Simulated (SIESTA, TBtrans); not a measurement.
**Transport through 8 layers of Ni in Cu(100), on the host's in-plane sites (relaxed at zero bias, lead layers held)**

Which level of theory is enough for the transmission of 8 layers of Ni in Cu(100), on the host's in-plane sites (relaxed at zero bias, lead layers held)? The current runs along the third cell vector; the first and last atoms are layers of the leads.

Main program and level: SIESTA 5.4.2 and TBtrans 5.4.2; PBE, numerical atomic orbitals (DZP), PseudoDojo norm-conserving files converted to PSML; other levels are named step by step, in the first sound run; inputs show where later runs differ.

In doubt: a PseudoDojo file used here is known to give poor structures and forces, which bears on pressures, cells, forces and phonons.

## Step 1: Starting point

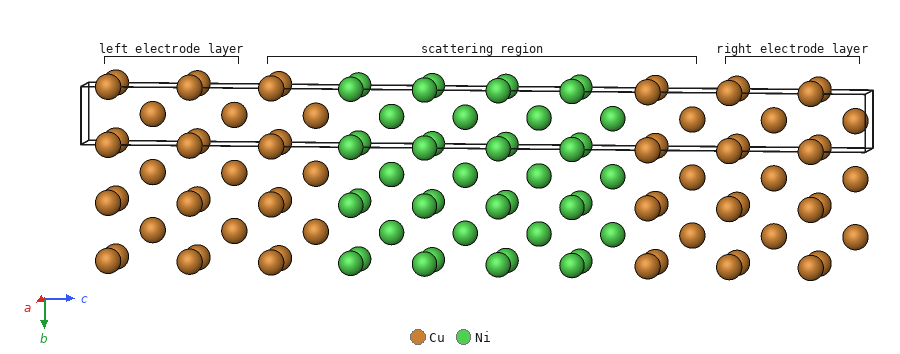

The cell as given, from the side, with the c axis across the page (copper orange, nickel green). 1×3×1 cells are drawn. Some periodic images of atoms are drawn too.

The cell holds 20 atoms: 12 Cu and 8 Ni. Its edges and angles: a = 2.574 Å, b = 2.574 Å, c = 35.007 Å, α = 90.0°, β = 90.0°, γ = 90.0°. Regions: left electrode layer, 4 atoms (4 Cu); scattering region, 12 atoms (4 Cu and 8 Ni); right electrode layer, 4 atoms (4 Cu). The structure's axis is c.

## Step 2: Relaxation with the leads held

Contact distances set the coupling to the leads, so they are relaxed before any transport step; the lead layers are held so that they stay copies of the electrode cell.

RELAX.fdf reads:

```
SystemLabel RELAX
NumberOfAtoms 20
NumberOfSpecies 2
%block ChemicalSpeciesLabel
  1 29 Cu
  2 28 Ni
%endblock ChemicalSpeciesLabel
LatticeConstant 1.0 Ang
%block LatticeVectors
  2.573869 0.000000 0.000000
  0.000000 2.573869 0.000000
  0.000000 0.000000 35.006951
%endblock LatticeVectors
AtomicCoordinatesFormat Ang
%block AtomicCoordinatesAndAtomicSpecies
  0.000000 0.000000 0.910000 1
  1.286934 1.286934 2.730000 1
  0.000000 0.000000 4.550000 1
  1.286934 1.286934 6.370000 1
  0.000000 0.000000 8.190000 1
  1.286934 1.286934 10.010000 1
  0.000000 0.000000 11.742934 2
  1.286934 1.286934 13.388803 2
  0.000000 0.000000 15.034672 2
  1.286934 1.286934 16.680541 2
  0.000000 0.000000 18.326410 2
  1.286934 1.286934 19.972279 2
  0.000000 0.000000 21.618148 2
  1.286934 1.286934 23.264016 2
  0.000000 0.000000 24.996951 1
  1.286934 1.286934 26.816951 1
  0.000000 0.000000 28.636951 1
  1.286934 1.286934 30.456951 1
  0.000000 0.000000 32.276951 1
  1.286934 1.286934 34.096951 1
%endblock AtomicCoordinatesAndAtomicSpecies
%block DM.InitSpin
  7 0.70
  8 0.70
  9 0.70
  10 0.70
  11 0.70
  12 0.70
  13 0.70
  14 0.70
%endblock DM.InitSpin
XC.Functional GGA
XC.Authors PBE
PAO.BasisSize DZP
PAO.EnergyShift 0.01 Ry
PAO.SplitNorm 0.15
Mesh.Cutoff 200 Ry
ElectronicTemperature 1200 K
Spin polarized
MaxSCFIterations 100
SCF.MustConverge false
SCF.DM.Tolerance 0.001
SCF.H.Tolerance 0.01 eV
SCF.Mixer.Method Pulay
SCF.Mixer.Weight 0.1
SCF.Mixer.History 8
WriteMullikenPop 1
%block kgrid.MonkhorstPack
  4 0 0 0.0
  0 4 0 0.0
  0 0 1 0.0
%endblock kgrid.MonkhorstPack
Diag.ParallelOverK true
MD.TypeOfRun Broyden
MD.Steps 14
MD.MaxForceTol 0.1 eV/Ang
MD.MaxDispl 0.15 Ang
Geometry.Must.Converge false
WriteForces true
WriteMDXmol true
%block Geometry.Constraints
  atom [1 -- 4]
  atom [17 -- 20]
%endblock Geometry.Constraints
```

Launch:

```bash
$ OMP_NUM_THREADS=1 mpirun -n 4 siesta RELAX.fdf > relax.out
```

What it wrote:

```text
[set-up: chosen lines alone; mixer, timer, moment and ruler lines and repeats of a warning are left out throughout]
                           *  WELCOME TO SIESTA  *
reinit: Reading from file RELAX.fdf
reinit: System Label: RELAX
Semicore shell(s) with  8 electrons included in the valence for Cu
Semicore shell(s) with  8 electrons included in the valence for Ni
%block PAO.Basis                 # Define Basis set
# WARNING: This information might be incomplete!
Cu                    5                    # Species label, number of l-shells
 n=3   0   1                         # n, l, Nzeta
   2.152
   1.000
 n=4   0   2                         # n, l, Nzeta
   6.292      4.520
   1.000      1.000
 n=3   1   1                         # n, l, Nzeta
   2.384
   1.000
 n=4   1   1                         # n, l, Nzeta
   6.292
   1.000
 n=3   2   2                         # n, l, Nzeta
   4.057      2.474
   1.000      1.000
Ni                    5                    # Species label, number of l-shells
 n=3   0   1                         # n, l, Nzeta
   2.208
   1.000
 n=4   0   2                         # n, l, Nzeta
   6.167      4.453
   1.000      1.000
 n=3   1   1                         # n, l, Nzeta
   2.442
   1.000
 n=4   1   1                         # n, l, Nzeta
   6.167
   1.000
 n=3   2   2                         # n, l, Nzeta
   3.774      2.322
   1.000      1.000
%endblock PAO.Basis
siesta: System type = bulk
initatomlists: Number of atoms, orbitals, and projectors:     20   380   360
redata: Spin configuration                          = collinear
redata: Mesh Cutoff                                 =   200.0000 Ry
redata: Max. number of SCF Iter                     =      100
Total number of electrons:   372.000000
siesta: k-grid: Number of k-points = 11
  [ 1 -- 4 ]
  [ 17 -- 20 ]
                        Begin Broyden opt. move =      0
Attempting to read DM from file... Failed...
InitMesh: MESH = 24 x 24 x 300 = 172800
InitMesh: Mesh cutoff (required, used) =   200.000   202.972 Ry
[...]
iscf     Eharris(eV)        E_KS(eV)     FreeEng(eV)     dDmax    Ef(eV) dHmax(eV)
   scf:    1   -69606.076656   -88833.986838   -88835.152904  1.232166  3.117211961.509547
   scf:    2  3041239.067132   888543.121842   888543.037842673.792338 -2.549738**********
   scf:    3  -339778.171216   -45912.526651   -45912.784382673.600225  5.934759**********
   scf:    4  -102266.057236   -88464.945070   -88465.557104  3.659550  3.048727852.140930
   scf:    5   -96069.451213   -94212.514852   -94213.182080  0.886572  0.948353752.136409
   scf:    6   -84969.234155   -95947.495345   -95948.473451  0.645889 -0.434983520.947357
   scf:    7   -90691.567092   -93682.350875   -93683.218983  0.212980 -1.418464693.027172
   scf:    8   -95071.645362   -94399.737815   -94400.606025  0.033502 -1.514295643.746334
   scf:    9   -93450.961742   -93932.407470   -93933.281868  0.015920 -1.453699674.363595
   scf:   10   -78893.332615   -94559.698552   -94560.418637  0.556216 -0.087155614.342177
   scf:   11   -96184.140865   -97847.492473   -97848.138674  0.485847 -1.449387226.843928
   scf:   12   -98302.836262   -98322.711926   -98323.333008  0.277900 -1.247418 76.044027
[... 83 or more further cycles, with the geometry moves between them ...]
   scf:    7   -98415.196717   -98415.193777   -98415.745808  0.001006 -1.935275  0.348835
   scf:    8   -98415.194433   -98415.194234   -98415.746340  0.000233 -1.935079  0.248710
   scf:    9   -98415.194469   -98415.194404   -98415.746526  0.000151 -1.935028  0.183853
   scf:   10   -98415.194630   -98415.194618   -98415.746780  0.000145 -1.934817  0.056777
   scf:   11   -98415.194677   -98415.194672   -98415.746832  0.000118 -1.934836  0.022958
   scf:   12   -98415.194713   -98415.194703   -98415.746844  0.000138 -1.934813  0.026411
   scf:   13   -98415.194683   -98415.194702   -98415.746849  0.000083 -1.934835  0.018609
   scf:   14   -98415.194682   -98415.194699   -98415.746849  0.000076 -1.934829  0.018059
   scf:   15   -98415.194675   -98415.194692   -98415.746848  0.000068 -1.934810  0.019394
   scf:   16   -98415.194763   -98415.194733   -98415.746854  0.000065 -1.934810  0.012429
   scf:   17   -98415.194740   -98415.194736   -98415.746854  0.000013 -1.934811  0.012394
   scf:   18   -98415.194750   -98415.194744   -98415.746854  0.000044 -1.934818  0.004154
SCF Convergence by DM+H criterion
max |DM_out - DM_in|         :     0.0000439980
max |H_out - H_in|      (eV) :     0.0041535646
SCF cycle converged after 18 iterations
[...]
siesta: E_KS(eV) =           -98415.1947
[...]
Max    0.096980    constrained
[...]
outcoor: Relaxed atomic coordinates (Ang):
[...]
siesta: Final energy (eV):
siesta:  Band Struct. =  -13775.268005
siesta:       Kinetic =   45633.924605
siesta:       Hartree =   29384.137943
siesta:         Edftu =       0.000000
siesta:       Eso     =       0.000000
siesta:    Ext. field =       0.000000
siesta:         Exch. =  -11653.486314
siesta:         Corr. =    -624.319430
siesta:     Bulk bias =       0.000000
siesta:   Exch.-corr. =  -12277.805744
siesta:  Ion-electron = -105471.572723
siesta:       Ion-ion =  -55683.878825
siesta:       Ekinion =       0.000000
siesta: D3 dispersion =       0.000000
siesta:         Total =  -98415.194744
siesta:         Fermi =      -1.934818
[...]
WARNING: BASIS_ENTHALPY and BASIS_HARRIS_ENTHALPY files are deprecated. They will be removed in future releases.
[...]
Mulliken Atomic Populations:
Atom #   charge [q] valence [e]      Sz [e]  Species
     1     0.000060   18.999940    0.001306  Cu
     2    -0.000171   19.000171    0.001687  Cu
     3    -0.000135   19.000135    0.001071  Cu
     4     0.000907   18.999093   -0.001307  Cu
     5     0.015865   18.984135   -0.005891  Cu
     6    -0.160631   19.160631   -0.026940  Cu
     7     0.157620   17.842380    0.418896  Ni
     8    -0.015469   18.015469    0.563125  Ni
     9     0.003228   17.996772    0.615838  Ni
    10    -0.001344   18.001344    0.582932  Ni
    11    -0.001191   18.001191    0.583008  Ni
    12     0.003307   17.996693    0.615854  Ni
    13    -0.015547   18.015547    0.562911  Ni
    14     0.157591   17.842409    0.418834  Ni
    15    -0.160620   19.160620   -0.026931  Cu
    16     0.015874   18.984126   -0.005889  Cu
    17     0.000911   18.999089   -0.001306  Cu
    18    -0.000139   19.000139    0.001072  Cu
    19    -0.000174   19.000174    0.001687  Cu
    20     0.000058   18.999942    0.001306  Cu
-------------------------------------------
 Total     0.000000                4.301260
[...]
Job completed
Job completed
```

It took 3.5 min on 4 MPI ranks of Arm Neoverse V1, shared host; peak memory 0.92 GiB.

Step by step:

```
step  energy less that of the first step (eV)
   1                                   0.0000
   2                                  -0.0021
   3                                  -0.0104
```

The atoms that moved most (Å):

```
atom     dx     dy      dz  length
 Cu6  0.000  0.000  -0.021   0.021
Cu15  0.000  0.000   0.021   0.021
Cu16  0.000  0.000  -0.008   0.008
 Cu5  0.000  0.000   0.008   0.008
 Ni8  0.000  0.000  -0.008   0.008
Ni13  0.000  0.000   0.008   0.008
 Ni7  0.000  0.000  -0.005   0.005
Ni14  0.000  0.000   0.005   0.005
```

Final coordinates:

```xyz
20
Lattice="2.5739 0.0000 0.0000 0.0000 2.5739 0.0000 0.0000 0.0000 35.0070" Properties=species:S:1:pos:R:3 pbc="T T T"
Cu    0.0000    0.0000    0.9100
Cu    1.2869    1.2869    2.7300
Cu    0.0000    0.0000    4.5500
Cu    1.2869    1.2869    6.3700
Cu    0.0000    0.0000    8.1979
Cu    1.2869    1.2869    9.9886
Ni    0.0000    0.0000   11.7376
Ni    1.2869    1.2869   13.3810
Ni    0.0000    0.0000   15.0333
Ni    1.2869    1.2869   16.6767
Ni    0.0000    0.0000   18.3304
Ni    1.2869    1.2869   19.9737
Ni    0.0000    0.0000   21.6259
Ni    1.2869    1.2869   23.2693
Cu    0.0000    0.0000   25.0184
Cu    1.2869    1.2869   26.8091
Cu    0.0000    0.0000   28.6370
Cu    1.2869    1.2869   30.4570
Cu    0.0000    0.0000   32.2770
Cu    1.2869    1.2869   34.0970
```

This step gave:

- free energy: -98415.7469 eV
- Fermi energy: -1.935 eV
- orbitals: 380
- largest force component on a free atom: 0.09698 eV/Å
- geometry steps: 4

Mulliken moment by atom:

```
atom  Mulliken moment (μB)
 Cu1                 0.002
 Cu2                 0.002
 Cu3                 0.001
 Cu4                -0.001
 Cu5                -0.006
 Cu6                -0.027
 Ni7                 0.419
 Ni8                 0.563
 Ni9                 0.616
Ni10                 0.583
Ni11                 0.583
Ni12                 0.616
Ni13                 0.563
Ni14                 0.419
Cu15                -0.027
Cu16                -0.006
Cu17                -0.001
Cu18                 0.001
Cu19                 0.002
Cu20                 0.002
```

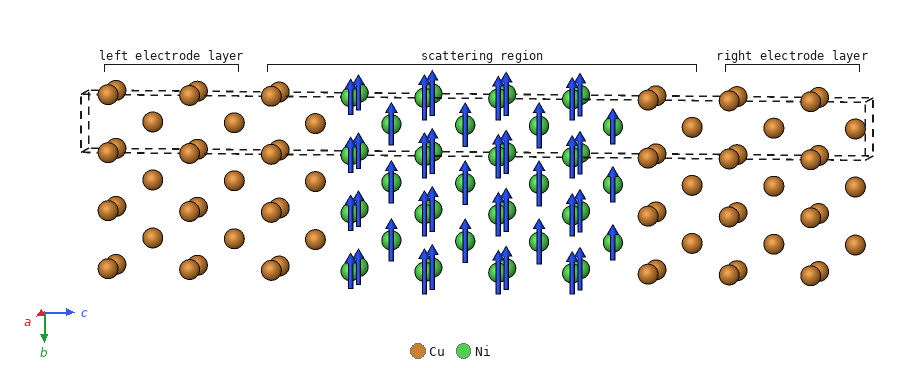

Mulliken moment as arrows, the longest 0.616 μB. Up and down stand for the sign. Arrows give size and sign along the axis of quantisation, drawn up and down the page. 1×3×1 cells are drawn. Some periodic images of atoms are drawn too.

The path lists 3 of the run's 4 geometries; the energy of the last one is missing from the table. From the first geometry to the last the energy changes by -0.00894 eV.

## Step 3: Bulk run of the lead

This step: PBE, numerical atomic orbitals (DZP), PseudoDojo norm-conserving files converted to PSML; periodic bulk run (SIESTA 5.4.2).

System of this step: principal layer of the lead. The cell holds 4 atoms: 4 Cu. Cell: a = 2.574 Å, b = 2.574 Å, c = 7.280 Å, α = 90.0°, β = 90.0°, γ = 90.0°. The structure's axis is c.

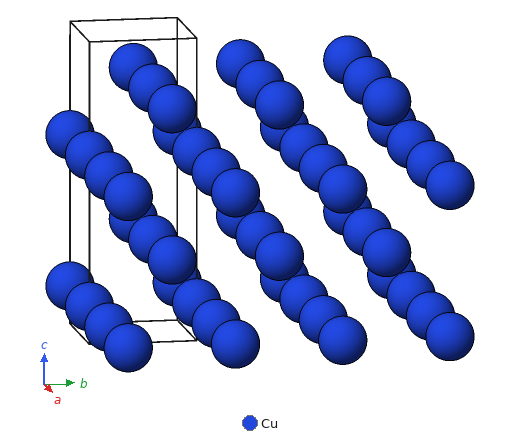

The cell of this step (copper blue). 3×3×1 cells are drawn. Some periodic images of atoms are drawn too.

First the electrode alone: a periodic run of one principal layer, saved for the self-energies. Its Fermi level is the reference for all that follows.

ELEC.fdf reads:

```
SystemLabel ELEC
NumberOfAtoms 4
NumberOfSpecies 2
%block ChemicalSpeciesLabel
  1 29 Cu
  2 28 Ni
%endblock ChemicalSpeciesLabel
LatticeConstant 1.0 Ang
%block LatticeVectors
  2.573869 0.000000 0.000000
  0.000000 2.573869 0.000000
  0.000000 0.000000 7.280000
%endblock LatticeVectors
AtomicCoordinatesFormat Ang
%block AtomicCoordinatesAndAtomicSpecies
  0.000000 0.000000 0.910000 1
  1.286934 1.286934 2.730000 1
  0.000000 0.000000 4.550000 1
  1.286934 1.286934 6.370000 1
%endblock AtomicCoordinatesAndAtomicSpecies
%block DM.InitSpin
%endblock DM.InitSpin
XC.Functional GGA
XC.Authors PBE
PAO.BasisSize DZP
PAO.EnergyShift 0.01 Ry
PAO.SplitNorm 0.15
Mesh.Cutoff 300 Ry
ElectronicTemperature 300 K
Spin polarized
MaxSCFIterations 200
SCF.MustConverge true
SCF.DM.Tolerance 0.0001
SCF.H.Tolerance 0.001 eV
SCF.Mixer.Method Pulay
SCF.Mixer.Weight 0.05
SCF.Mixer.History 10
WriteMullikenPop 1
%block kgrid.MonkhorstPack
  10 0 0 0.0
  0 10 0 0.0
  0 0 14 0.0
%endblock kgrid.MonkhorstPack
Diag.ParallelOverK true
TS.HS.Save true
TS.DE.Save true
```

Launch:

```bash
$ OMP_NUM_THREADS=1 mpirun -n 4 siesta ELEC.fdf > periodic.lead.out
```

What it wrote:

```text
[set-up: chosen lines alone; mixer, timer, moment and ruler lines and repeats of a warning are left out throughout]
                           *  WELCOME TO SIESTA  *
reinit: Reading from file ELEC.fdf
*** WARNING:  FDF module: fdf_read: block DM.InitSpin is empty...
reinit: System Label: ELEC
Semicore shell(s) with  8 electrons included in the valence for Cu
Semicore shell(s) with  8 electrons included in the valence for Ni
%block PAO.Basis                 # Define Basis set
# WARNING: This information might be incomplete!
Cu                    5                    # Species label, number of l-shells
 n=3   0   1                         # n, l, Nzeta
   2.152
   1.000
 n=4   0   2                         # n, l, Nzeta
   6.292      4.520
   1.000      1.000
 n=3   1   1                         # n, l, Nzeta
   2.384
   1.000
 n=4   1   1                         # n, l, Nzeta
   6.292
   1.000
 n=3   2   2                         # n, l, Nzeta
   4.057      2.474
   1.000      1.000
Ni                    5                    # Species label, number of l-shells
 n=3   0   1                         # n, l, Nzeta
   2.208
   1.000
 n=4   0   2                         # n, l, Nzeta
   6.167      4.453
   1.000      1.000
 n=3   1   1                         # n, l, Nzeta
   2.442
   1.000
 n=4   1   1                         # n, l, Nzeta
   6.167
   1.000
 n=3   2   2                         # n, l, Nzeta
   3.774      2.322
   1.000      1.000
%endblock PAO.Basis
siesta: System type = bulk
initatomlists: Number of atoms, orbitals, and projectors:      4    76    72
redata: Spin configuration                          = collinear
redata: Mesh Cutoff                                 =   300.0000 Ry
redata: Max. number of SCF Iter                     =      200
Total number of electrons:    76.000000
siesta: k-grid: Number of k-points = 760
Attempting to read DM from file... Failed...
InitMesh: MESH = 30 x 30 x 80 = 72000
InitMesh: Mesh cutoff (required, used) =   300.000   333.748 Ry
[...]
iscf     Eharris(eV)        E_KS(eV)     FreeEng(eV)     dDmax    Ef(eV) dHmax(eV)
   scf:    1   -20458.985975   -20577.881684   -20577.889031  0.927116  3.746215 26.729476
   scf:    2   -20609.999254   -20594.457319   -20594.463731  0.179777  2.907721 22.420619
   scf:    3   -20644.184791   -20633.299508   -20633.303288  0.623145 -0.864593  0.222899
   scf:    4   -20633.321980   -20633.315168   -20633.318667  0.010739 -0.843654  0.258541
   scf:    5   -20633.312623   -20633.315397   -20633.318453  0.031576 -1.021908  0.202466
   scf:    6   -20633.315835   -20633.317989   -20633.321315  0.011769 -1.014779  0.039898
   scf:    7   -20633.319214   -20633.318678   -20633.321918  0.006318 -1.051118  0.033907
mix: Pulay -- inversion failed, > SVD [rank/size] 4 / 6
   scf:    8   -20633.318842   -20633.318786   -20633.322004  0.000553 -1.045868  0.001051
   scf:    9   -20633.318790   -20633.318788   -20633.322004  0.000086 -1.046088  0.000132
SCF Convergence by DM+H criterion
max |DM_out - DM_in|         :     0.0000864785
max |H_out - H_in|      (eV) :     0.0001318020
SCF cycle converged after 9 iterations
[...]
siesta: E_KS(eV) =           -20633.3188
[...]
Max    0.000013    constrained
[...]
siesta: Final energy (eV):
siesta:  Band Struct. =   -2792.903386
siesta:       Kinetic =    9460.153674
siesta:       Hartree =    6201.594819
siesta:         Edftu =       0.000000
siesta:       Eso     =       0.000000
siesta:    Ext. field =       0.000000
siesta:         Exch. =   -2409.182096
siesta:         Corr. =    -127.742722
siesta:     Bulk bias =       0.000000
siesta:   Exch.-corr. =   -2536.924819
siesta:  Ion-electron =  -22032.941791
siesta:       Ion-ion =  -11725.200672
siesta:       Ekinion =       0.000000
siesta: D3 dispersion =       0.000000
siesta:         Total =  -20633.318788
siesta:         Fermi =      -1.046088
[...]
WARNING: BASIS_ENTHALPY and BASIS_HARRIS_ENTHALPY files are deprecated. They will be removed in future releases.
[...]
Mulliken Atomic Populations:
Atom #   charge [q] valence [e]      Sz [e]  Species
     1    -0.000001   19.000001    0.000000  Cu
     2     0.000001   18.999999    0.000000  Cu
     3    -0.000001   19.000001    0.000000  Cu
     4     0.000001   18.999999    0.000000  Cu
-------------------------------------------
 Total    -0.000000                0.000000
[...]
Job completed
Job completed
```

Run time: 23 s. Hardware: 4 MPI ranks; peak memory 0.72 GiB.

This step gave:

```yaml
free_energy: -20633.3220 eV
fermi_energy: -1.046 eV
orbitals: 76
largest_coupling_past_the_next_principal_layer: 0 eV
```

The Mulliken moment vanishes on all atoms.

SIESTA lists orbital radii in bohr. The longest on the lead's atoms, 6.29 bohr, is 3.33 Å, so two such orbitals overlap up to 6.66 Å; the nearest atoms of layers two apart are 9.28 Å apart. The projectors of the pseudopotentials let the Hamiltonian reach a little farther than the overlap.

The open system couples each principal layer to its neighbours alone. The stored Hamiltonian has no element past the next layer.

(Part 1 of 3 ends here.)

[Logs are printed without paths, hosts, clocks, repeated set-up lines and the standing remarks that a program may print on its own settings, such as how far it seeks lower states.]

[Hosts, paths, dates, database ids (printed as entryN), source tags and the programs' standing remarks are cut or masked in the printed files.]

[The hand estimate by Mott's formula is printed only where it lies within 25 % of the full integral.]
